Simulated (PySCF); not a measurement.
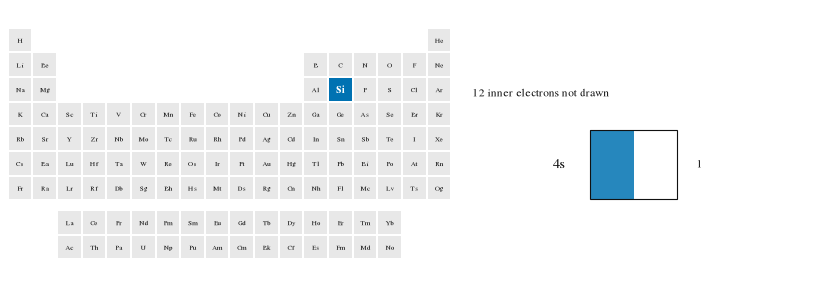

Figure 1. Left, the place of silicon in the periodic table; right, the outer shells of the nominal configuration: a box for each of the 2l + 1 orbitals, shaded by the share of the shell that is filled, with the electron count at the right.

## Atomic calculation for Si⁺

- system: Si⁺, configuration 1s2 2s2 2p6 3s2 4s1, multiplicity 2.
- method: unrestricted HF, dyall-av3z, non-relativistic, point nucleus (PySCF)

The program's output (extracts):
```
damping factor = 0
level_shift factor = 0
DIIS = <class 'pyscf.scf.diis.CDIIS'>
diis_start_cycle = 1
diis_space = 10
diis_damp = 0
SCF conv_tol = 1e-09
SCF conv_tol_grad = None
number electrons alpha = 7  beta = 6
cycle= 1 E= -288.28419715544  delta_E= -2.29e-11  |g|= 1.43e-06  |ddm|= 3.55e-05
converged SCF energy = -288.28419715544  <S^2> = 0.7501246  2S+1 = 2.0001246
```

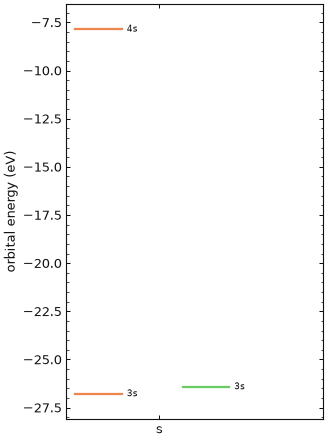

Figure 2. Orbital energies of the mean field, from the top down to −26.8 eV, by angular momentum, α spin at the left of each column and β at the right; ×n counts the orbitals under one label. Empty levels that the record names by l alone aren't drawn. The highest filled orbital is 4s α at −7.85 eV, the lowest empty one p α at −10.2 eV.

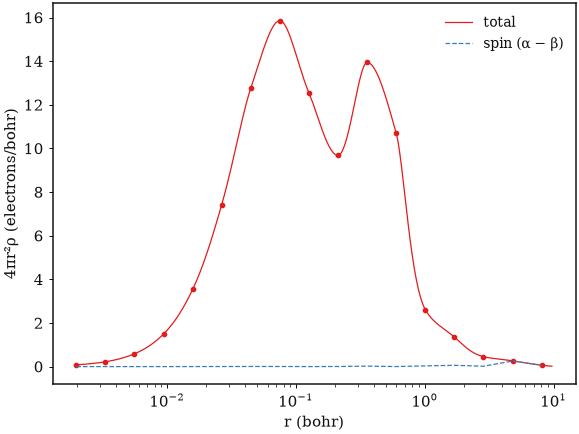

Figure 3. Spherically averaged radial density 4πr²ρ of the mean field and its spin part; markers are the stored points, which are sparse, and the line is a monotone interpolation between them. The largest stored value is 15.9 electrons/bohr at r = 0.075 bohr. Root-mean-square radii of the shells: 1s 0.129, 2p 0.599, 2s 0.613, 3s 2.13, 4s 5.72 bohr.

The input:
```python
from pyscf import gto, scf, dft, mp, cc
import basis_set_exchange as bse
mol = gto.M(atom="Si 0 0 0", charge=1, spin=1, symmetry="D2h",
            basis=gto.basis.parse(bse.get_basis("dyall-av3z", elements=["Si"], fmt="nwchem")))
mf = scf.UHF(mol)
mf.irrep_nelec = {'Ag': (4, 3), 'B1u': (1, 1), 'B2u': (1, 1), 'B3u': (1, 1)}
mf.kernel()
```

The script is an equivalent of what the driver set up; the driver started from orbitals of its own, so the log can be shorter than this script's would be, and it computed the properties (radii, ⟨L²⟩, response) afterwards. It held the occupations shell by shell, which the script's counts by irreducible representation don't always enforce.

Key numbers:

```
                                             quantity                      value
                                              outcome                  converged
                                         total energy        −288.284197 hartree
                                       kinetic energy         288.282922 hartree
−E/T (1 by the virial theorem at the basis-set limit)                     1.0000
                                                 ⟨S²⟩                      0.750
                                       SCF iterations                          1
                                             hardware  1 CPU thread, shared host
                                             CPU time    5.5 s (integrals apart)
```

Notes:

The driver held the occupations shell by shell, and empty p levels lie below the filled 4s. This is not the ground configuration of the species. Caveats: unstable response matrix: no polarizability.
